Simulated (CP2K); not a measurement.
**CH6NPSi (SMILES C=N[SiH2]P): PM6**

What is the energy change on altering one bond length of CH6NPSi at PM6? 

The calculation is run with CP2K 2026.2.

4 further runs of the same task are left out: 1 that didn't finish, 3 set aside as unsound or not needed.

### Step 1. The structure to begin with

CH6NPSi: 10 atoms, total charge 0, spin state singlet. As SMILES, `C=N[SiH2]P`. The coordinates come from a GFN2-xTB relaxation. This is one conformer, not always the lowest.

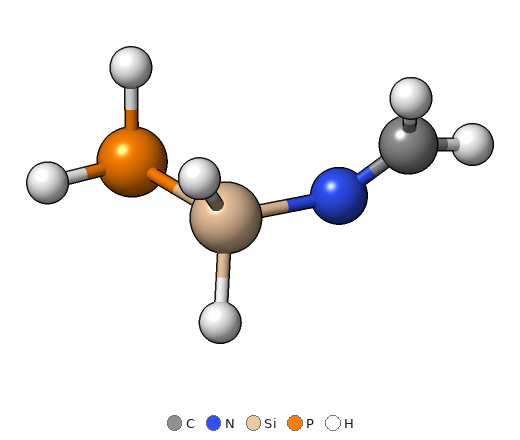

Viewed from a chosen angle; carbon grey, nitrogen blue, silicon light orange, phosphorus orange, hydrogen white.

### Step 2. Energy and gradient at PM6

qs.inp

```
&GLOBAL
    PROJECT_NAME qs
    RUN_TYPE ENERGY_FORCE
    PRINT_LEVEL MEDIUM
&END

&FORCE_EVAL
    METHOD Quickstep
    &DFT
        &QS
            METHOD PM6
            EPS_DEFAULT 1.0E-10
            &SE
                &COULOMB
                    CUTOFF [angstrom] 50
                    RC_RANGE [angstrom] 0
                &END
                &EXCHANGE
                    CUTOFF [angstrom] 50
                    RC_RANGE [angstrom] 0
                &END
            &END
        &END
        &POISSON
            PERIODIC NONE
            POISSON_SOLVER ANALYTIC
        &END
        &SCF
            SCF_GUESS ATOMIC
            EPS_SCF 1.0E-07
            MAX_SCF 30
            &OT
                MINIMIZER DIIS
                PRECONDITIONER FULL_ALL
            &END
            &OUTER_SCF
                EPS_SCF 1.0E-07
                MAX_SCF 5
            &END
        &END
        &PRINT
            &MOMENTS
                PERIODIC F
                REFERENCE COM
                MAX_MOMENT 1
            &END
            &MO_CUBES
                NLUMO 3
                NHOMO -1
                WRITE_CUBE F
            &END
            &HIRSHFELD OFF
            &END
        &END
    &END
    &SUBSYS
        &CELL
            ABC 15.4 17 15.1
            PERIODIC NONE
        &END
        &COORD
            UNIT bohr
            C      1.0844949     3.5719981    -1.4702069
            N      0.7657737     1.2491468    -1.7118462
            Si     0.9193707    -1.3531384     0.2115170
            P     -3.0949934    -2.7221505     0.2172807
            H      1.6531513     4.5129683     0.2793015
            H      0.7837261     4.7972776    -3.0912518
            H      1.9436967    -1.0517271     2.7828296
            H      2.4557369    -3.1270999    -1.2407564
            H     -2.6060268    -4.7021866     1.8546339
            H     -3.9048923    -1.1750884     2.1684985
        &END
        &TOPOLOGY
            &CENTER_COORDINATES
            &END
        &END
    &END
    &PRINT
        &FORCES ON
        &END
    &END
&END
```

Launch:

```bash
OMP_NUM_THREADS=1 cp2k.psmp qs.inp > qs.out
```

The log of the run:

```text
CP2K| version string:                                       CP2K version 2026.2
[...]
 GLOBAL| Method name                                                        CP2K
[...]
 GLOBAL| Run type                                                   ENERGY_FORCE
[...]
                             - Atoms:                                         10
[...]
                             - Spherical basis functions:                     32
[...]
 Number of electrons:                                                         24
[...]
     1 OT DIIS     0.15E+00    0.0     0.27069680       -17.5375762890 -1.75E+01
[...]
    11 OT DIIS     0.15E+00    0.0     0.00000006       -22.1553281106 -7.55E-12
  *** SCF run converged in    11 steps ***
  Core-core repulsion energy [eV]:                           1267.16813107376288
  Core Hamiltonian energy [eV]:                              -942.39349536090583
  Two-electron integral energy [eV]:                        -1855.30354679897118
  Electronic energy [eV]:                                   -1870.04526876039131
  Total energy [eV]:                                         -602.87713768662866
  Atomic reference energy [eV]:                               599.57500584142940
  Heat of formation [kcal/mol]:                               -76.14897539672282
[...]
 SE_DIPOLE| Moment [Debye]         -1.33025169      -2.12201421      -2.70792858
 SE_DIPOLE| Derivative [a.u.]       0.00000000       0.00000000       0.00000000
 *** WARNING in qs_scf_post_se.F:140 :: Printing of MO cube files not ***
 *** implemented for Semi-Empirical method.                           ***
 ENERGY| Total FORCE_EVAL ( QS ) energy [hartree]            -22.155328110642152
 FORCES| Atomic forces [hartree/bohr]
 FORCES|   Atom     x               y               z               |f|
 FORCES|      1  3.60789077E-03  4.14042934E-02 -3.00208167E-03   4.16694718E-02
 FORCES|      2 -2.09352140E-03 -3.11494396E-02  4.04769062E-03   3.14810137E-02
 FORCES|      3 -9.42921603E-02 -5.46349475E-02 -7.09381468E-03   1.09207652E-01
 FORCES|      4  1.03482164E-01  4.23096973E-02 -4.13492038E-02   1.19199100E-01
 FORCES|      5  1.29703280E-03  7.53672179E-03  1.95822652E-03   7.89424604E-03
 FORCES|      6  1.70134068E-04  1.08994235E-02 -5.14667421E-03   1.20546519E-02
 FORCES|      7 -6.28586234E-04  2.39741820E-03 -1.01156663E-03   2.67693887E-03
 FORCES|      8  5.64679393E-03 -5.62015259E-03  8.84079908E-04   8.01585892E-03
 FORCES|      9  6.88465485E-03 -4.71913251E-02  2.29336817E-02   5.29185544E-02
 FORCES|     10 -2.40744022E-02  3.40483108E-02  2.77796622E-02   5.01056278E-02
 FORCES| Sum    -1.11022302E-16  7.84095011E-16 -2.08166817E-16
 FORCES| Total atomic force                                       8.18818882E-16
[...]
```

Run time: 1.1 s. Hardware: 1 thread of Intel Xeon 6975P-C (Granite Rapids), shared host; peak memory 0.19 GiB.

### Step 3. The distorted shape, same level

job.inp

```
&GLOBAL
  PROJECT job
  RUN_TYPE ENERGY_FORCE
  PRINT_LEVEL MEDIUM
&END GLOBAL

&FORCE_EVAL
  METHOD Quickstep
  &DFT
    CHARGE 0
    MULTIPLICITY 1
    &QS
      METHOD PM6
      EPS_DEFAULT 1.0E-10
      &SE
        &COULOMB
          CUTOFF [angstrom] 50
          RC_RANGE [angstrom] 0
        &END COULOMB
        &EXCHANGE
          CUTOFF [angstrom] 50
          RC_RANGE [angstrom] 0
        &END EXCHANGE
      &END SE
    &END QS
    &POISSON
      PERIODIC NONE
      POISSON_SOLVER ANALYTIC
    &END POISSON
    &SCF
      SCF_GUESS ATOMIC
      EPS_SCF 1.0E-07
      MAX_SCF 30
      &OT ON
        MINIMIZER DIIS
        PRECONDITIONER FULL_ALL
      &END OT
      &OUTER_SCF
        EPS_SCF 1.0E-07
        MAX_SCF 5
      &END OUTER_SCF
    &END SCF
    &PRINT
      &MOMENTS
        PERIODIC F
        REFERENCE COM
        MAX_MOMENT 1
      &END MOMENTS
      &MO_CUBES
        NLUMO 3
        NHOMO -1
        WRITE_CUBE F
      &END MO_CUBES
      &HIRSHFELD OFF
      &END HIRSHFELD
    &END PRINT
  &END DFT
  &SUBSYS
    &CELL
      ABC [angstrom] 15.4 17 15.6
      PERIODIC NONE
    &END CELL
    &COORD
      UNIT bohr
      C      0.7259799     3.4665042    -2.3701682
      N      0.4072587     1.1436528    -2.6118075
      Si     0.5608556    -1.4586324    -0.6884442
      P     -3.4535085    -2.8276444    -0.6826806
      H      1.2946363     4.4074744    -0.6206598
      H      0.4252111     4.6917837    -3.9912131
      H      1.9436967    -1.0517271     2.7828296
      H      2.0972218    -3.2325939    -2.1407177
      H     -2.9645419    -4.8076806     0.9546726
      H     -4.2634073    -1.2805824     1.2685372
    &END COORD
    &TOPOLOGY
      &CENTER_COORDINATES
      &END CENTER_COORDINATES
    &END TOPOLOGY
  &END SUBSYS
  &PRINT
    &FORCES ON
    &END FORCES
  &END PRINT
&END FORCE_EVAL
```

Launch:

```bash
OMP_NUM_THREADS=1 cp2k.psmp -i job.inp -o job.out
```

The log of the run:

```text
CP2K| version string:                                       CP2K version 2026.2
[...]
 GLOBAL| Method name                                                        CP2K
[...]
 GLOBAL| Run type                                                   ENERGY_FORCE
[...]
                             - Atoms:                                         10
[...]
                             - Spherical basis functions:                     32
[...]
 Number of electrons:                                                         24
[...]
     1 OT DIIS     0.15E+00    0.0     0.26400738       -17.5835997690 -1.76E+01
[...]
    11 OT DIIS     0.15E+00    0.0     0.00000007       -22.1004145664 -8.50E-12
  *** SCF run converged in    11 steps ***
  Core-core repulsion energy [eV]:                           1253.52838270966004
  Core Hamiltonian energy [eV]:                              -939.13237030091830
  Two-electron integral energy [eV]:                        -1831.55775313042886
  Electronic energy [eV]:                                   -1854.91124686613284
  Total energy [eV]:                                         -601.38286415647269
  Atomic reference energy [eV]:                               599.57500584142940
  Heat of formation [kcal/mol]:                               -41.69020645045993
[...]
 SE_DIPOLE| Moment [Debye]         -1.27626168      -1.99016836      -2.68420468
 SE_DIPOLE| Derivative [a.u.]       0.00000000       0.00000000       0.00000000
 *** WARNING in qs_scf_post_se.F:140 :: Printing of MO cube files not ***
 *** implemented for Semi-Empirical method.                           ***
 ENERGY| Total FORCE_EVAL ( QS ) energy [hartree]            -22.100414566442190
 FORCES| Atomic forces [hartree/bohr]
 FORCES|   Atom     x               y               z               |f|
 FORCES|      1  3.76213226E-03  4.08153956E-02 -2.10954774E-03   4.10426650E-02
 FORCES|      2 -2.01918267E-03 -2.72860976E-02  1.18997309E-03   2.73865708E-02
 FORCES|      3 -6.43038675E-02 -4.84087066E-02  7.01177116E-02   1.06746821E-01
 FORCES|      4  1.03778536E-01  4.28329014E-02 -4.00833307E-02   1.19211222E-01
 FORCES|      5  1.31604172E-03  7.67411222E-03  1.99876033E-03   8.03859484E-03
 FORCES|      6  1.09373089E-04  1.06857252E-02 -5.25945042E-03   1.19104367E-02
 FORCES|      7 -3.19779936E-02 -7.45258496E-03 -7.81811557E-02   8.47963808E-02
 FORCES|      8  6.71555698E-03 -5.57568167E-03  1.40984854E-03   8.84164038E-03
 FORCES|      9  6.94185271E-03 -4.71913015E-02  2.30657357E-02   5.29833599E-02
 FORCES|     10 -2.43224488E-02  3.39062380E-02  2.78514554E-02   5.01688953E-02
 FORCES| Sum    -6.24500451E-17  7.63278329E-17 -2.49800181E-16
 FORCES| Total atomic force                                       2.68562984E-16
[...]
```

It took 1.1 s on 1 thread of Intel Xeon 6975P-C (Granite Rapids), shared host; peak memory 0.19 GiB.

### Step 4. Summary of results

Level: PM6.

| quantity | value |
| --- | --- |
| first shape: total energy | -22.15533 Eh |
| first shape: dipole moment | 3.69 D |
| first shape: heat of formation at this unrelaxed shape | -76.1 kcal/mol |
| first shape: largest force on an atom | 6.129 eV/Å |
| distorted shape: total energy | -22.10041 Eh |
| distorted shape: dipole moment | 3.58 D |
| distorted shape: heat of formation at this unrelaxed shape | -41.7 kcal/mol |
| distorted shape: largest force on an atom | 6.130 eV/Å |
| energy change with the Si3–H7 bond stretched from 1.473 to 1.989 Å | 1.494 eV |

**Reading.** With the Si3–H7 bond stretched from 1.473 to 1.989 Å the energy rises by 1.49 eV (144 kJ/mol). The first shape isn't relaxed at this level, so the change isn't measured from a minimum. The largest force (first shape) is 6.13 eV/Å: too large for a shape near rest, so the state or the gradient is in doubt.
